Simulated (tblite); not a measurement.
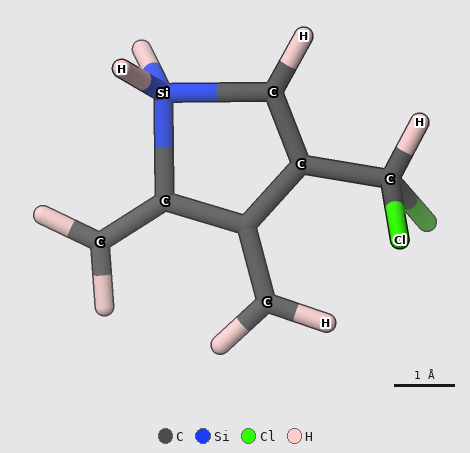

**Figure 1.** The input geometry (stick view, seen on its broad side). Bond lengths as drawn: C–C 1.32 to 1.53 Å, C–Cl 1.76 to 1.78 Å, C–H 1.07 to 1.10 Å, C–Si 1.84 to 1.88 Å and H–Si 1.45 to 1.47 Å.

# Geometry relaxation, with input and output: C$_{7}$H$_{8}$Cl$_{2}$Si (part 1 of 3)

- system: C$_{7}$H$_{8}$Cl$_{2}$Si
- method: GFN2-xTB geometry optimisation, gas phase (tblite 0.8.0)

It belongs to a series of runs on one base structure; here: SiH2 inserted into a C-C bond.

### The input
```
{"job": {"kind": "relax", "xc": "GFN2-xTB", "basis": "xTB"}, "charge": 0, "multiplicity": 1}
C      2.346800    -1.225600     0.088200
C      1.335700    -0.371700     0.059200
Si     1.579100     1.448800     0.191900
C     -0.272200     1.736000     0.069800
C     -0.896100     0.573900    -0.022500
C     -2.416400     0.541100    -0.138200
Cl    -3.052600    -0.395500     1.229100
Cl    -2.796200    -0.148500    -1.712700
C     -0.088900    -0.588600    -0.040000
C     -0.590700    -1.841300    -0.141800
H      3.361200    -0.902700     0.175900
H      2.137700    -2.302000     0.016100
H      2.100900     1.882100     1.475400
H      2.260600     2.015500    -0.976700
H     -0.675000     2.744400     0.110200
H     -2.802200     1.553100    -0.022600
H      0.102600    -2.670900    -0.143400
H     -1.642900    -2.041800    -0.229500
```

The first line tells a small driver script what to run in tblite; the rest is the geometry in Å.

Command:
```bash
OMP_NUM_THREADS=1 python <driver script> task.json out
```

### What the program printed
```
step      E/eV     max force
  0    -810.96838    3.102
  1    -811.12146    2.088
  2    -811.17908    0.743
  3    -811.21503    0.471
  4    -811.25566    0.432
  5    -811.26823    0.392
  6    -811.27705    0.167
  7    -811.28244    0.171
  8    -811.28636    0.178
  9    -811.29064    0.173
 10    -811.29540    0.171
 11    -811.29906    0.164
 12    -811.30125    0.109
 13    -811.30252    0.085
 14    -811.30341    0.080
 15    -811.30403    0.058
 16    -811.30436    0.036
 17    -811.30455    0.030
 18    -811.30471    0.025
 19    -811.30484    0.034
 20    -811.30495    0.026
 21    -811.30503    0.022
 22    -811.30510    0.024
 23    -811.30517    0.027
 24    -811.30526    0.029
 25    -811.30534    0.022
 26    -811.30538    0.017
 27    -811.30541    0.017
 28    -811.30544    0.015
 29    -811.30547    0.014
 30    -811.30550    0.013
 31    -811.30553    0.010
 32    -811.30554    0.010
 33    -811.30556    0.009
```

### Trajectory as extended XYZ (Å, eV, eV/Å), 34 frames, from step=0 to step=33
```
18
Properties=species:S:1:pos:R:3:forces:R:3 step=0 energy=-810.96838
C     2.3468   -1.2256    0.0882   -0.7230  -1.3480  -0.1360
C     1.3357   -0.3717    0.0592    0.6550   0.6090   0.1660
Si    1.5791    1.4488    0.1919    0.2240   1.2640  -0.2180
C    -0.2722    1.7360    0.0698    1.1050   1.3600   0.2530
C    -0.8961    0.5739   -0.0225   -1.7980   1.1400  -0.0770
C    -2.4164    0.5411   -0.1382    1.3640  -0.1130   0.4210
Cl   -3.0526   -0.3955    1.2291   -0.3740  -0.1280   0.0360
Cl   -2.7962   -0.1485   -1.7127   -0.4860   0.0140  -0.1640
C    -0.0889   -0.5886   -0.0400   -0.3890  -3.0700  -0.2120
C    -0.5907   -1.8413   -0.1418    0.3730   0.4730   0.0150
H     3.3612   -0.9027    0.1759    0.1560  -0.0340   0.0020
H     2.1377   -2.3020    0.0161    0.4950   0.4200   0.0560
H     2.1009    1.8821    1.4754    0.1650   0.1190   0.1580
H     2.2606    2.0155   -0.9767    0.0820   0.0480   0.1000
H    -0.6750    2.7444    0.1102   -0.4020  -0.5420  -0.0850
H    -2.8022    1.5531   -0.0226   -0.2310  -0.0300  -0.3020
H     0.1026   -2.6709   -0.1434   -0.3520  -0.0090  -0.0280
H    -1.6429   -2.0418   -0.2295    0.1360  -0.1730   0.0140
18
Properties=species:S:1:pos:R:3:forces:R:3 step=1 energy=-811.12146
C     2.3365   -1.2449    0.0862    0.0170   0.1010  -0.0030
C     1.3450   -0.3630    0.0615    0.0790   0.0390   0.0800
Si    1.5823    1.4668    0.1888    0.2300   0.7320  -0.0660
C    -0.2564    1.7555    0.0734    0.1170  -0.4060   0.0700
C    -0.9218    0.5902   -0.0236    0.8050   0.5610   0.0790
C    -2.3969    0.5395   -0.1322    0.2400   0.2540   0.2610
Cl   -3.0580   -0.3973    1.2296   -0.2930  -0.1130   0.0000
Cl   -2.8031   -0.1483   -1.7150   -0.3960   0.0230  -0.0520
C    -0.0945   -0.6324   -0.0430    0.3280   1.5350   0.0990
C    -0.5853   -1.8345   -0.1416   -0.7160  -1.9520  -0.1880
H     3.3634   -0.9032    0.1759   -0.2990  -0.2740  -0.0420
H     2.1448   -2.2960    0.0169    0.2440  -0.3360  -0.0010
H     2.1032    1.8838    1.4776    0.1820   0.1420   0.1640
H     2.2618    2.0162   -0.9753    0.1850   0.1430  -0.0570
H    -0.6807    2.7366    0.1089   -0.4970   0.0360  -0.0480
H    -2.8055    1.5527   -0.0269   -0.1700  -0.2130  -0.2840
H     0.0976   -2.6710   -0.1438   -0.2890  -0.1310  -0.0310
H    -1.6410   -2.0443   -0.2293    0.2340  -0.1410   0.0210
18
Properties=species:S:1:pos:R:3:forces:R:3 step=2 energy=-811.17908
C     2.3341   -1.2483    0.0857    0.0990   0.2050   0.0120
C     1.3483   -0.3604    0.0631   -0.0570   0.1570   0.0610
Si    1.5858    1.4800    0.1872    0.2390   0.3900   0.0210
C    -0.2512    1.7553    0.0751    0.1100   0.1670   0.0790
C    -0.9184    0.6008   -0.0229    0.7300  -0.1260   0.0580
C    -2.3893    0.5421   -0.1276    0.0090   0.1820   0.1500
Cl   -3.0628   -0.3991    1.2297   -0.2110  -0.0610  -0.0580
Cl   -2.8096   -0.1480   -1.7162   -0.3120   0.0580   0.0630
C    -0.0919   -0.6247   -0.0426   -0.2950  -0.0810  -0.0250
C    -0.5926   -1.8562   -0.1438    0.1500   0.3200   0.0030
H     3.3604   -0.9066    0.1754   -0.2560  -0.2660  -0.0390
H     2.1494   -2.2985    0.0171    0.1830  -0.3860  -0.0080
H     2.1060    1.8859    1.4801    0.1800   0.1560   0.1550
H     2.2643    2.0181   -0.9756    0.2300   0.1940  -0.1370
H    -0.6881    2.7352    0.1081   -0.4050  -0.0330  -0.0410
H    -2.8084    1.5500   -0.0313   -0.1620  -0.1590  -0.2410
H     0.0929   -2.6726   -0.1443   -0.0400  -0.4640  -0.0340
H    -1.6377   -2.0466   -0.2290   -0.1910  -0.2550  -0.0200
18
Properties=species:S:1:pos:R:3:forces:R:3 step=3 energy=-811.21503
C     2.3343   -1.2473    0.0856   -0.1780  -0.0140  -0.0130
C     1.3491   -0.3564    0.0648   -0.0690   0.1310   0.0400
Si    1.5914    1.4930    0.1868    0.1970   0.1300   0.0600
C    -0.2464    1.7588    0.0773    0.1490   0.3600   0.0710
C    -0.9059    0.6042   -0.0217    0.1570  -0.2730   0.0310
C    -2.3850    0.5462   -0.1228    0.1020  -0.0130   0.0510
Cl   -3.0686   -0.4010    1.2289   -0.1370   0.0000  -0.1050
Cl   -2.8178   -0.1468   -1.7158   -0.2310   0.0910   0.1580
C    -0.0958   -0.6244   -0.0429    0.0030  -0.2290  -0.0050
C    -0.5931   -1.8603   -0.1447    0.1580   0.4430   0.0150
H     3.3549   -0.9125    0.1746   -0.0260  -0.1650  -0.0170
H     2.1547   -2.3058    0.0171    0.1640  -0.1340   0.0040
H     2.1102    1.8895    1.4839    0.1770   0.1620   0.1360
H     2.2692    2.0221   -0.9780    0.2460   0.2140  -0.1620
H    -0.6982    2.7337    0.1070   -0.3450  -0.0650  -0.0320
H    -2.8124    1.5462   -0.0374   -0.1570  -0.0290  -0.1800
H     0.0900   -2.6810   -0.1451   -0.0530  -0.3740  -0.0310
H    -1.6393   -2.0519   -0.2292   -0.1580  -0.2340  -0.0210
18
Properties=species:S:1:pos:R:3:forces:R:3 step=4 energy=-811.25566
C     2.3272   -1.2493    0.0847   -0.1880  -0.1040  -0.0080
C     1.3498   -0.3472    0.0686   -0.0200   0.0300   0.0010
Si    1.6046    1.5165    0.1872    0.1320  -0.2140   0.0720
C    -0.2343    1.7727    0.0825   -0.1480  -0.0910  -0.0070
C    -0.8886    0.6056   -0.0192   -0.1500   0.0960   0.0560
C    -2.3730    0.5509   -0.1142   -0.0100  -0.1510  -0.1070
Cl   -3.0809   -0.4037    1.2249   -0.0140   0.0770  -0.1440
Cl   -2.8362   -0.1428   -1.7113   -0.0900   0.1020   0.2430
C    -0.0968   -0.6254   -0.0429    0.2250  -0.3250   0.0230
C    -0.5939   -1.8652   -0.1465    0.1850   0.3900   0.0270
H     3.3476   -0.9248    0.1730    0.1060  -0.0710  -0.0020
H     2.1675   -2.3176    0.0173    0.0380   0.1100   0.0060
H     2.1212    1.8990    1.4930    0.1650   0.1560   0.0680
H     2.2828    2.0335   -0.9852    0.2250   0.2000  -0.1140
H    -0.7224    2.7294    0.1045   -0.2430  -0.0120  -0.0080
H    -2.8226    1.5404   -0.0511   -0.0520   0.0550  -0.0660
H     0.0827   -2.7006   -0.1470   -0.1380  -0.1130  -0.0260
H    -1.6433   -2.0651   -0.2298   -0.0220  -0.1350  -0.0150
18
Properties=species:S:1:pos:R:3:forces:R:3 step=5 energy=-811.26823
C     2.3221   -1.2512    0.0843   -0.0150  -0.0570   0.0090
C     1.3500   -0.3434    0.0701    0.0480  -0.0500  -0.0090
Si    1.6120    1.5229    0.1885    0.0610  -0.2210   0.0250
C    -0.2327    1.7745    0.0843   -0.0610   0.1470   0.0030
C    -0.8824    0.6096   -0.0172   -0.3250  -0.2190   0.0210
C    -2.3688    0.5508   -0.1124   -0.0750  -0.0740  -0.1260
Cl   -3.0862   -0.4036    1.2211    0.0210   0.0800  -0.1190
Cl   -2.8451   -0.1397   -1.7057   -0.0410   0.0690   0.2020
C    -0.0933   -0.6286   -0.0424    0.1750  -0.0040   0.0460
C    -0.5921   -1.8639   -0.1471    0.0380   0.0730   0.0060
H     3.3458   -0.9310    0.1723    0.0680  -0.0560  -0.0030
H     2.1730   -2.3209    0.0175   -0.0410   0.1230   0.0000
H     2.1283    1.9053    1.4977    0.1440   0.1380   0.0120
H     2.2917    2.0412   -0.9898    0.1670   0.1540  -0.0170
H    -0.7362    2.7279    0.1034   -0.1300  -0.1000  -0.0010
H    -2.8274    1.5387   -0.0577    0.0140   0.0330  -0.0200
H     0.0771   -2.7097   -0.1482   -0.1580   0.0090  -0.0240
H    -1.6446   -2.0724   -0.2303    0.1110  -0.0450  -0.0040
18
Properties=species:S:1:pos:R:3:forces:R:3 step=6 energy=-811.27705
C     2.3198   -1.2525    0.0844    0.0900  -0.0440   0.0150
C     1.3510   -0.3419    0.0710    0.0910  -0.0580  -0.0070
Si    1.6181    1.5236    0.1896   -0.0150  -0.1060  -0.0230
C    -0.2328    1.7783    0.0856   -0.0820  -0.1450  -0.0130
C    -0.8826    0.6075   -0.0154   -0.1370   0.0000   0.0210
C    -2.3681    0.5501   -0.1134   -0.1010  -0.0060  -0.0920
Cl   -3.0894   -0.4022    1.2165    0.0080   0.0500  -0.0530
Cl   -2.8519   -0.1365   -1.6986   -0.0400   0.0110   0.0840
C    -0.0888   -0.6294   -0.0412    0.0220   0.0720   0.0420
C    -0.5905   -1.8624   -0.1474   -0.0150  -0.0730  -0.0010
H     3.3451   -0.9365    0.1716    0.0690  -0.0330  -0.0020
H     2.1758   -2.3216    0.0175   -0.0910   0.0900  -0.0040
H     2.1356    1.9120    1.5010    0.1160   0.1070  -0.0550
H     2.3007    2.0490   -0.9929    0.0980   0.0930   0.0920
H    -0.7477    2.7250    0.1026   -0.0910  -0.0680   0.0050
H    -2.8302    1.5377   -0.0625    0.0560   0.0300   0.0110
H     0.0705   -2.7158   -0.1495   -0.1240   0.0550  -0.0220
H    -1.6434   -2.0780   -0.2306    0.1470   0.0250   0.0020
18
Properties=species:S:1:pos:R:3:forces:R:3 step=7 energy=-811.28244
C     2.3205   -1.2539    0.0847    0.1270   0.0140   0.0160
C     1.3531   -0.3425    0.0712    0.0650  -0.0500   0.0000
Si    1.6207    1.5206    0.1898   -0.0490   0.0280  -0.0360
C    -0.2353    1.7765    0.0858   -0.0240  -0.0990  -0.0010
C    -0.8856    0.6064   -0.0140   -0.0290  -0.0330  -0.0010
C    -2.3704    0.5493   -0.1162   -0.0670   0.0480  -0.0270
Cl   -3.0905   -0.4003    1.2130   -0.0240   0.0140   0.0080
Cl   -2.8557   -0.1346   -1.6930   -0.0610  -0.0380  -0.0330
C    -0.0862   -0.6295   -0.0398   -0.0570   0.1100   0.0330
C    -0.5891   -1.8609   -0.1473   -0.0320  -0.1170  -0.0030
H     3.3465   -0.9398    0.1713    0.0680  -0.0280  -0.0010
H     2.1750   -2.3199    0.0175   -0.1050  -0.0020  -0.0080
H     2.1416    1.9176    1.5013    0.0850   0.0790  -0.1090
H     2.3072    2.0549   -0.9926    0.0480   0.0490   0.1570
H    -0.7551    2.7223    0.1024   -0.0410  -0.0970   0.0040
H    -2.8302    1.5381   -0.0645    0.0570   0.0390   0.0180
H     0.0649   -2.7177   -0.1505   -0.0550   0.0290  -0.0190
H    -1.6401   -2.0802   -0.2308    0.0930   0.0540   0.0010
18
Properties=species:S:1:pos:R:3:forces:R:3 step=8 energy=-811.28636
C     2.3231   -1.2546    0.0853    0.0930   0.0210   0.0100
C     1.3556   -0.3438    0.0713    0.0150  -0.0020   0.0070
Si    1.6215    1.5186    0.1895   -0.0640   0.1010  -0.0230
C    -0.2376    1.7739    0.0859    0.0060  -0.0770   0.0070
C    -0.8889    0.6043   -0.0131    0.0580  -0.0140  -0.0160
C    -2.3733    0.5494   -0.1188   -0.0240   0.0570   0.0270
Cl   -3.0917   -0.3986    1.2107   -0.0510  -0.0070   0.0480
Cl   -2.8595   -0.1340   -1.6896   -0.0770  -0.0630  -0.1080
C    -0.0853   -0.6287   -0.0382   -0.0630   0.0360   0.0170
C    -0.5881   -1.8605   -0.1472   -0.0120  -0.0580   0.0030
H     3.3492   -0.9425    0.1711    0.0770  -0.0230  -0.0010
H     2.1722   -2.3186    0.0173   -0.0900  -0.0480  -0.0060
H     2.1475    1.9230    1.4993    0.0600   0.0570  -0.1380
H     2.3128    2.0601   -0.9894    0.0200   0.0270   0.1750
H    -0.7609    2.7184    0.1023   -0.0140  -0.0970   0.0030
H    -2.8292    1.5394   -0.0653    0.0430   0.0540   0.0170
H     0.0602   -2.7187   -0.1517    0.0210  -0.0200  -0.0170
H    -1.6364   -2.0808   -0.2310    0.0000   0.0580  -0.0030
18
Properties=species:S:1:pos:R:3:forces:R:3 step=9 energy=-811.29064
C     2.3271   -1.2555    0.0860    0.0070   0.0400   0.0000
C     1.3585   -0.3450    0.0716   -0.0070   0.0320   0.0170
Si    1.6214    1.5184    0.1889   -0.0650   0.1200   0.0040
C    -0.2398    1.7701    0.0863    0.0270  -0.0180   0.0130
C    -0.8918    0.6018   -0.0125    0.0950  -0.0240  -0.0310
C    -2.3766    0.5503   -0.1211    0.0210   0.0330   0.0620
Cl   -3.0941   -0.3969    1.2089   -0.0670  -0.0120   0.0680
Cl   -2.8655   -0.1344   -1.6879   -0.0800  -0.0660  -0.1390
C    -0.0850   -0.6281   -0.0362   -0.0230  -0.0600  -0.0040
C    -0.5870   -1.8605   -0.1470    0.0150   0.0080   0.0080
H     3.3539   -0.9460    0.1709    0.0670  -0.0240  -0.0020
H     2.1677   -2.3179    0.0170   -0.0590  -0.0630  -0.0010
H     2.1553    1.9304    1.4944    0.0350   0.0410  -0.1450
H     2.3196    2.0666   -0.9826    0.0030   0.0180   0.1570
H    -0.7679    2.7121    0.1023    0.0110  -0.0780   0.0020
H    -2.8274    1.5421   -0.0661    0.0270   0.0600   0.0120
H     0.0553   -2.7205   -0.1533    0.0920  -0.0610  -0.0130
H    -1.6326   -2.0805   -0.2312   -0.0990   0.0550  -0.0080
18
Properties=species:S:1:pos:R:3:forces:R:3 step=10 energy=-811.29540
C     2.3314   -1.2560    0.0868   -0.0450   0.0090  -0.0100
C     1.3621   -0.3457    0.0724   -0.0490   0.0900   0.0240
Si    1.6203    1.5205    0.1883   -0.0510   0.0770   0.0340
C    -0.2417    1.7656    0.0870    0.0260   0.0310   0.0120
C    -0.8939    0.5984   -0.0123    0.0910  -0.0400  -0.0390
C    -2.3798    0.5518   -0.1226    0.0510  -0.0130   0.0650
Cl   -3.0985   -0.3949    1.2079   -0.0660   0.0020   0.0630
Cl   -2.8745   -0.1361   -1.6882   -0.0620  -0.0410  -0.1110
C    -0.0844   -0.6284   -0.0338    0.0440  -0.1410  -0.0260
C    -0.5856   -1.8612   -0.1466    0.0270   0.0430   0.0090
H     3.3608   -0.9511    0.1705    0.0160  -0.0330  -0.0070
H     2.1615   -2.3182    0.0166   -0.0140  -0.0250   0.0070
H     2.1657    1.9403    1.4860    0.0130   0.0310  -0.1180
H     2.3282    2.0751   -0.9716   -0.0040   0.0200   0.1050
H    -0.7766    2.7029    0.1023    0.0290  -0.0280   0.0030
H    -2.8248    1.5464   -0.0672    0.0180   0.0430   0.0060
H     0.0511   -2.7240   -0.1555    0.1370  -0.0760  -0.0070
H    -1.6300   -2.0794   -0.2317   -0.1620   0.0530  -0.0100
```

Run time: the GFN2-xTB geometry optimisation behind this (18 atoms in its input) needed 0.71 s on one thread of Arm Neoverse N1, with a peak memory of 0.18 GiB. The host was shared, so the time is rough.
